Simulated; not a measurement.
**Run report: C2H6AlN, geometry relaxation**

The run: geometry relaxation of C2H6AlN. Method and program: HF/STO-3G, RHF.

The geometry comes from this level: PBE0-D4/def2-TZVP. Figures and captions count atoms from 1; the log counts them from 0 in places.

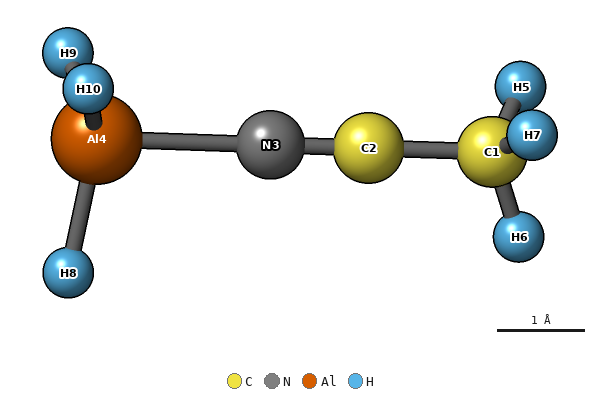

**Figure 1.** The structure as given in the input (ball-and-stick view, seen at a tilt; atoms are numbered from 1 in the order of the input). Sticks mark near contacts. Bond lengths as drawn: Al–H 1.60 Å, Al–N 2.02 Å, C–C 1.44 Å, C–H 1.09 Å and C–N 1.14 Å.

### Input
```yaml
crystal:
  periodic: [false, false, false]
  atoms:
    - symbol: C
      position_ang: [-0.999500, 1.544300, -1.216600]
    - symbol: C
      position_ang: [-0.344500, 0.533500, -0.424400]
    - symbol: "N"
      position_ang: [0.175300, -0.267700, 0.204000]
    - symbol: Al
      position_ang: [1.099600, -1.682300, 1.317900]
    - symbol: H
      position_ang: [-1.498900, 2.258500, -0.560000]
    - symbol: H
      position_ang: [-1.738400, 1.077100, -1.869700]
    - symbol: H
      position_ang: [-0.261100, 2.069000, -1.825000]
    - symbol: H
      position_ang: [0.538100, -2.991100, 0.588600]
    - symbol: H
      position_ang: [0.491000, -1.317100, 2.752000]
    - symbol: H
      position_ang: [2.621300, -1.275300, 1.036200]
basis:
  gaussian: {orbitals: STO-3G}
hamiltonian: {xc: hf}
output: {orbitals: {seedname: orbitals}}
relax: {f_tol: 0.002}
```

Machine: 1 thread of Arm Neoverse V2, 112 GiB of memory available, shared host.

Launched with:
```bash
dft run molecule.yaml --threads 1 --pin off --max-ram 3480MiB --events-out events.jsonl --progress --plain --runs-dir runs
```

### The program's output
```
The last accepted step is kept in runs//last_step.txt (removed where the run ends without a failure and the disk answers)
Functional definition: HF
  name "HF"
  exchange = exact_x
  correlation = 0
418 factors; integrals over basis functions are off by at most 1.3e-5 eV
mean field evaluation 1: about -10093.0850 eV, gradient 2.9e1 eV
mean field evaluation 2: about -10093.1228 eV, gradient 2.9e1 eV
mean field evaluation 4: about -10095.9011 eV, gradient 2.9e0 eV
mean field evaluation 8: about -10095.9392 eV, gradient 2.6e-2 eV
mean field -10095.93921851 eV, -371.0189230068 hartree, gradient 4.6e-5 eV, S^2 0.000000; 0 other end points of the search recorded, 0 dependent functions left out
the calculation of the forces begins
reference -10095.93921851 eV, -371.0189230068 hartree; 19, 19 occupied and 11, 11 virtual orbitals, 418 factors
relax step   1: F+E_penalty+E_count = -10095.93921851 eV  Δ(F+E_penalty+E_count) = +0.000e0 eV  max|allowed force component| = 2.412e0 eV/Å  Δτ_max = 0.0000 Å  (29 SCF iters, accepted)
these checks for a lower state are left out or cut short: starts, cluster_reference, orbital_swaps, neighbouring_geometries, increment
418 factors; integrals over basis functions are off by at most 1.2e-5 eV
mean field evaluation 16: about -10096.3585 eV, gradient 1.3e-5 eV
mean field -10096.35846115 eV, -371.0343298899 hartree, gradient 1.3e-5 eV, S^2 0.000000; 0 other end points of the search recorded, 0 dependent functions left out
the calculation of the forces begins
reference -10096.35846115 eV, -371.0343298899 hartree; 19, 19 occupied and 11, 11 virtual orbitals, 418 factors
relax step   2: F+E_penalty+E_count = -10096.35846115 eV  Δ(F+E_penalty+E_count) = -4.192e-1 eV  max|allowed force component| = 1.376e0 eV/Å  Δτ_max = 0.1633 Å  (24 SCF iters, accepted)
these checks for a lower state are left out or cut short: starts, cluster_reference, orbital_swaps, neighbouring_geometries, increment
418 factors; integrals over basis functions are off by at most 1.2e-5 eV
mean field -10096.46835707 eV, -371.0383684902 hartree, gradient 1.1e-5 eV, S^2 0.000000; 0 other end points of the search recorded, 0 dependent functions left out
the calculation of the forces begins
reference -10096.46835707 eV, -371.0383684902 hartree; 19, 19 occupied and 11, 11 virtual orbitals, 418 factors
relax step   3: F+E_penalty+E_count = -10096.46835707 eV  Δ(F+E_penalty+E_count) = -1.099e-1 eV  max|allowed force component| = 1.427e-1 eV/Å  Δτ_max = 0.0495 Å  (25 SCF iters, accepted)
these checks for a lower state are left out or cut short: starts, cluster_reference, orbital_swaps, neighbouring_geometries, increment
418 factors; integrals over basis functions are off by at most 1.2e-5 eV
mean field -10096.46997377 eV, -371.0384279029 hartree, gradient 1.1e-5 eV, S^2 0.000000; 0 other end points of the search recorded, 0 dependent functions left out
the calculation of the forces begins
reference -10096.46997377 eV, -371.0384279029 hartree; 19, 19 occupied and 11, 11 virtual orbitals, 418 factors
relax step   4: F+E_penalty+E_count = -10096.46997377 eV  Δ(F+E_penalty+E_count) = -1.617e-3 eV  max|allowed force component| = 4.944e-2 eV/Å  Δτ_max = 0.0121 Å  (26 SCF iters, accepted)
these checks for a lower state are left out or cut short: starts, cluster_reference, orbital_swaps, neighbouring_geometries, increment
418 factors; integrals over basis functions are off by at most 1.2e-5 eV
mean field evaluation 32: about -10096.4410 eV, gradient 2.0e-1 eV
mean field -10096.47034056 eV, -371.0384413823 hartree, gradient 1.1e-5 eV, S^2 0.000000; 0 other end points of the search recorded, 0 dependent functions left out
the calculation of the forces begins
reference -10096.47034056 eV, -371.0384413823 hartree; 19, 19 occupied and 11, 11 virtual orbitals, 418 factors
relax step   5: F+E_penalty+E_count = -10096.47034056 eV  Δ(F+E_penalty+E_count) = -3.668e-4 eV  max|allowed force component| = 1.372e-2 eV/Å  Δτ_max = 0.0070 Å  (26 SCF iters, accepted)
these checks for a lower state are left out or cut short: starts, cluster_reference, orbital_swaps, neighbouring_geometries, increment
418 factors; integrals over basis functions are off by at most 1.2e-5 eV
mean field -10096.47035222 eV, -371.0384418109 hartree, gradient 1.1e-5 eV, S^2 0.000000; 0 other end points of the search recorded, 0 dependent functions left out
the calculation of the forces begins
reference -10096.47035222 eV, -371.0384418109 hartree; 19, 19 occupied and 11, 11 virtual orbitals, 418 factors
relax step   6: F+E_penalty+E_count = -10096.47035222 eV  Δ(F+E_penalty+E_count) = -1.166e-5 eV  max|allowed force component| = 5.303e-3 eV/Å  Δτ_max = 0.0007 Å  (26 SCF iters, accepted)
these checks for a lower state are left out or cut short: starts, cluster_reference, orbital_swaps, neighbouring_geometries, increment
418 factors; integrals over basis functions are off by at most 1.2e-5 eV
mean field -10096.47035615 eV, -371.0384419551 hartree, gradient 1.1e-5 eV, S^2 0.000000; 0 other end points of the search recorded, 0 dependent functions left out
the calculation of the forces begins
reference -10096.47035615 eV, -371.0384419551 hartree; 19, 19 occupied and 11, 11 virtual orbitals, 418 factors
relax step   7: F+E_penalty+E_count = -10096.47035615 eV  Δ(F+E_penalty+E_count) = -3.926e-6 eV  max|allowed force component| = 1.241e-3 eV/Å  Δτ_max = 0.0015 Å  (26 SCF iters, accepted)
418 factors; integrals over basis functions are off by at most 1.2e-5 eV
mean field evaluation 64: about -10096.4707 eV, gradient 6.1e-1 eV
```

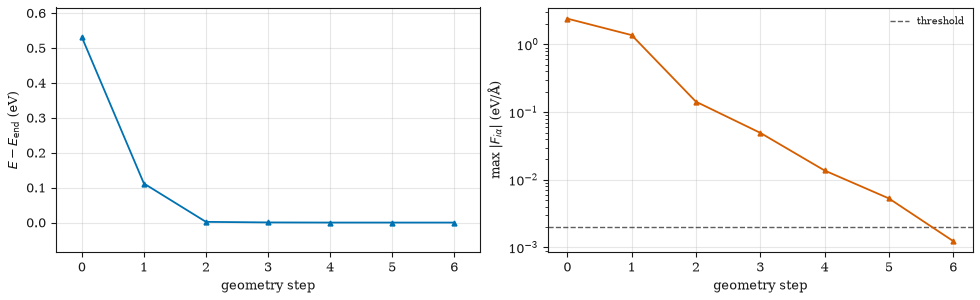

**Figure 2.** Progress of the relaxation, step by step (the first geometry is step 0 here and step 1 in the log).

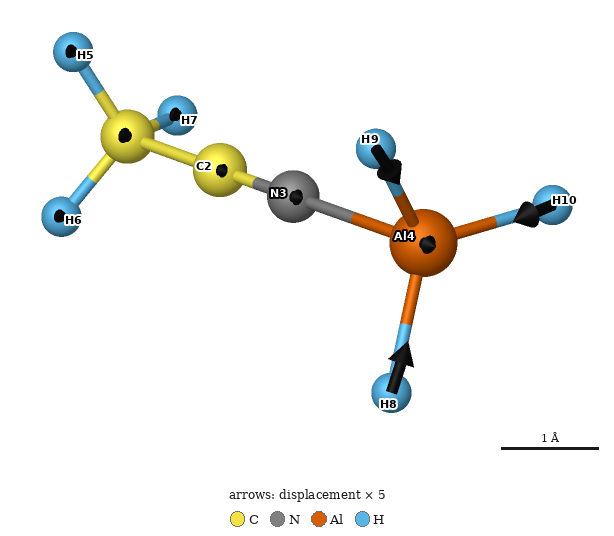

**Figure 3.** The starting structure with the displacements as black arrows, magnified 5 times (ball-and-stick view, seen at an oblique angle). The two geometries are laid on each other by the best rigid fit. After 6 geometry steps the energy has fallen by 0.531 eV. The largest force component goes from 2.4 to 0.0012 eV/Å. The largest moves after the best rigid fit, 0.11 Å, are those of H8, H9 and H10. Largest moves by element: H 0.11 Å, Al 0.04 Å, N 0.03 Å, C 0.03 Å. Among the contacts that change: Al4–H10 1.600 → 1.482 Å, C1–C2 1.442 → 1.489 Å, N3–Al4 2.024 → 2.035 Å, C2–N3 1.143 → 1.150 Å. (Atoms are counted from 1 in the order of the input.)

```
mean field -10096.47035615 eV, -371.0384419551 hartree, gradient 1.1e-5 eV, S^2 0.000000; 1 other end points of the search recorded, 0 dependent functions left out
the calculation of the forces begins
reference -10096.47035615 eV, -371.0384419551 hartree; 19, 19 occupied and 11, 11 virtual orbitals, 418 factors
Total energy: -10096.47035615 eV, -371.0384419551 hartree
Atom 0 at    -1.011926     1.562861    -1.231458 Å, force    -0.000116     0.000118    -0.000097 eV/Å
Atom 1 at    -0.334022     0.520231    -0.412726 Å, force     0.000847    -0.001241     0.000971 eV/Å
Atom 2 at     0.189781    -0.285220     0.219828 Å, force    -0.000602     0.001219    -0.000791 eV/Å
Atom 3 at     1.117341    -1.709453     1.339257 Å, force     0.000033    -0.000009     0.000034 eV/Å
Atom 4 at    -1.510094     2.272334    -0.572299 Å, force    -0.000079    -0.000045    -0.000100 eV/Å
Atom 5 at    -1.747083     1.090387    -1.881322 Å, force     0.000074     0.000004    -0.000003 eV/Å
Atom 6 at    -0.271891     2.084625    -1.836541 Å, force    -0.000118     0.000046     0.000011 eV/Å
Atom 7 at     0.585595    -2.909065     0.651140 Å, force    -0.000085     0.000081    -0.000031 eV/Å
Atom 8 at     0.544160    -1.357257     2.659393 Å, force     0.000021    -0.000019    -0.000020 eV/Å
Atom 9 at     2.521039    -1.320545     1.067727 Å, force     0.000024    -0.000154     0.000028 eV/Å
Dipole moment:    -0.670576     1.030425    -0.809555 e Å
```

### Trajectory as extended XYZ (Å, eV, eV/Å), 7 frames, from step=1 to step=7
```
10
Properties=species:S:1:pos:R:3:forces:R:3 step=1 energy=-10095.93922
C    -0.9995    1.5443   -1.2166   -0.9235   1.4207  -1.1192
C    -0.3445    0.5335   -0.4244    0.4068  -0.6278   0.4926
N     0.1753   -0.2677    0.2040    0.5589  -0.8585   0.6746
Al    1.0996   -1.6823    1.3179    0.5941  -0.9053   0.7142
H    -1.4989    2.2585   -0.5600    0.0239  -0.0318  -0.0873
H    -1.7384    1.0771   -1.8697    0.0486   0.0785   0.0362
H    -0.2611    2.0690   -1.8250   -0.0915  -0.0147   0.0306
H     0.5381   -2.9911    0.5886    0.8601   2.0874   1.1197
H     0.4910   -1.3171    2.7520    0.9344  -0.5414  -2.2782
H     2.6213   -1.2753    1.0362   -2.4118  -0.6071   0.4169
10
Properties=species:S:1:pos:R:3:forces:R:3 step=2 energy=-10096.35846
C    -1.0022    1.5484   -1.2199   -0.2507   0.3858  -0.3032
C    -0.3304    0.5124   -0.4076    0.3873  -0.5960   0.4681
N     0.1940   -0.2955    0.2262   -0.3011   0.4644  -0.3643
Al    1.1169   -1.7086    1.3386   -0.2760   0.4152  -0.3300
H    -1.5021    2.2630   -0.5675    0.0165  -0.0268   0.0455
H    -1.7404    1.0851   -1.8730    0.0117  -0.0508   0.0191
H    -0.2681    2.0744   -1.8285    0.0414  -0.0305   0.0200
H     0.5954   -2.8580    0.6635   -0.4816  -1.1929  -0.6273
H     0.5534   -1.3549    2.6059   -0.5237   0.2975   1.3008
H     2.4663   -1.3175    1.0653    1.3761   0.3342  -0.2288
10
Properties=species:S:1:pos:R:3:forces:R:3 step=3 energy=-10096.46836
C    -1.0102    1.5606   -1.2295   -0.0932   0.1427  -0.1125
C    -0.3350    0.5196   -0.4132    0.0392  -0.0599   0.0473
N     0.1881   -0.2862    0.2190    0.0031  -0.0028   0.0030
Al    1.1144   -1.7048    1.3356    0.0232  -0.0371   0.0285
H    -1.5086    2.2726   -0.5732    0.0092  -0.0148   0.0220
H    -1.7471    1.0927   -1.8808    0.0073  -0.0251   0.0108
H    -0.2724    2.0839   -1.8362    0.0198  -0.0164   0.0112
H     0.5906   -2.9065    0.6564   -0.0648  -0.0981  -0.0828
H     0.5477   -1.3606    2.6548   -0.0688   0.0540   0.1143
H     2.5154   -1.3224    1.0700    0.1252   0.0575  -0.0418
10
Properties=species:S:1:pos:R:3:forces:R:3 step=4 energy=-10096.46997
C    -1.0099    1.5602   -1.2292   -0.0159   0.0238  -0.0190
C    -0.3332    0.5173   -0.4112    0.0216  -0.0331   0.0261
N     0.1901   -0.2887    0.2213   -0.0312   0.0494  -0.0382
Al    1.1170   -1.7088    1.3388   -0.0083   0.0119  -0.0097
H    -1.5074    2.2703   -0.5701    0.0015  -0.0025  -0.0001
H    -1.7458    1.0889   -1.8792    0.0020  -0.0007   0.0020
H    -0.2697    2.0816   -1.8345   -0.0004  -0.0021   0.0020
H     0.5830   -2.9064    0.6471    0.0202   0.0016   0.0253
H     0.5400   -1.3518    2.6569    0.0212  -0.0238  -0.0071
H     2.5189   -1.3136    1.0631   -0.0108  -0.0247   0.0188
10
Properties=species:S:1:pos:R:3:forces:R:3 step=5 energy=-10096.47034
C    -1.0116    1.5628   -1.2312   -0.0016   0.0020  -0.0018
C    -0.3345    0.5194   -0.4128    0.0009  -0.0013   0.0011
N     0.1888   -0.2864    0.2196   -0.0039   0.0073  -0.0052
Al    1.1168   -1.7086    1.3386    0.0088  -0.0137   0.0107
H    -1.5090    2.2726   -0.5719    0.0001  -0.0004  -0.0001
H    -1.7473    1.0911   -1.8810    0.0003  -0.0001   0.0003
H    -0.2712    2.0839   -1.8364   -0.0002  -0.0003   0.0003
H     0.5866   -2.9099    0.6516    0.0010   0.0070   0.0015
H     0.5438   -1.3570    2.6593    0.0015   0.0000  -0.0069
H     2.5206   -1.3190    1.0672   -0.0069  -0.0004   0.0001
10
Properties=species:S:1:pos:R:3:forces:R:3 step=6 energy=-10096.47035
C    -1.0117    1.5629   -1.2313    0.0005  -0.0011   0.0007
C    -0.3345    0.5196   -0.4128   -0.0010   0.0015  -0.0012
N     0.1889   -0.2862    0.2196   -0.0013   0.0032  -0.0021
Al    1.1171   -1.7091    1.3389    0.0033  -0.0053   0.0041
H    -1.5092    2.2727   -0.5720   -0.0001   0.0000  -0.0002
H    -1.7474    1.0911   -1.8811    0.0000   0.0000  -0.0001
H    -0.2713    2.0841   -1.8365   -0.0002   0.0001   0.0000
H     0.5866   -2.9097    0.6516   -0.0003   0.0012  -0.0003
H     0.5439   -1.3571    2.6592   -0.0001   0.0003  -0.0009
H     2.5205   -1.3192    1.0673   -0.0007   0.0000  -0.0001
10
Properties=species:S:1:pos:R:3:forces:R:3 step=7 energy=-10096.47036
C    -1.0119    1.5629   -1.2315   -0.0001   0.0001  -0.0001
C    -0.3340    0.5202   -0.4127    0.0008  -0.0012   0.0010
N     0.1898   -0.2852    0.2198   -0.0006   0.0012  -0.0008
Al    1.1173   -1.7095    1.3393    0.0000   0.0000   0.0000
H    -1.5101    2.2723   -0.5723   -0.0001   0.0000  -0.0001
H    -1.7471    1.0904   -1.8813    0.0001   0.0000   0.0000
H    -0.2719    2.0846   -1.8365   -0.0001   0.0000   0.0000
H     0.5856   -2.9091    0.6511   -0.0001   0.0001   0.0000
H     0.5442   -1.3573    2.6594    0.0000   0.0000   0.0000
H     2.5210   -1.3205    1.0677    0.0000  -0.0002   0.0000
```

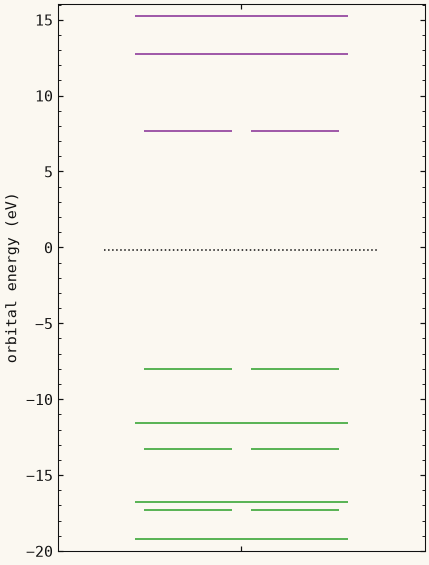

**Figure 4.** Orbital energies near the frontier; the dotted line parts filled from empty levels, and levels within 0.02 eV of each other stand side by side. Highest filled −7.99 eV, lowest empty 7.64 eV, 15.63 eV apart.

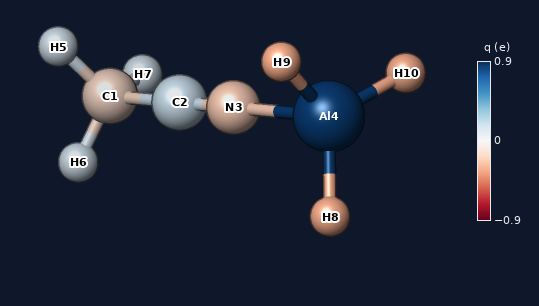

**Figure 5.** Mulliken charges, as the colour of each atom (ball-and-stick view, seen at a tilt; atoms are numbered from 1 in the order of the input; Mulliken charges depend strongly on the basis). By element: C −0.18 to +0.18, N −0.23, Al +0.86 and H −0.33 to +0.12 e.

### Results in brief

```tsv
quantity	value
outcome	converged
total energy	−371.038442 hartree
basis functions	30
largest force	0.002 eV/Å
SCF solution under orbital rotations	stable
HOMO	−7.99 eV
LUMO	7.64 eV
dipole moment	7.07 D
wall time	4.8 s
peak memory	0.1 GiB
```
